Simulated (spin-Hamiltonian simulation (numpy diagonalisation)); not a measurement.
# Repolarisation of muonium with an anisotropic coupling

Computed from the exact levels of a muon and an electron spin that couple to one another. The muon's hyperfine coupling is 3100 MHz along its axis and 2740 MHz across it; the field makes 70.5° with the axis. In the right-hand plot larger points have a larger amplitude, and those under 0.02 are left out.

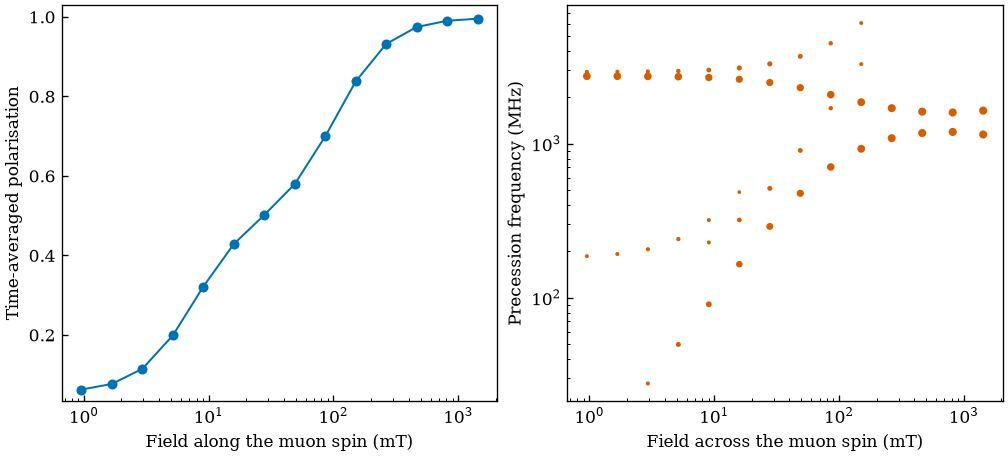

At the lowest field the muon keeps 6 % of its polarisation on average; at 1430 mT along its spin it keeps 100 %. The field decouples it from the electron. At 1430 mT across the spin two frequencies remain, 1145.8 and 1636.8 MHz. Their sum, 2783 MHz, is close to the coupling for this field direction, √(A∥² cos²θ + A⊥² sin²θ) = 2782 MHz.
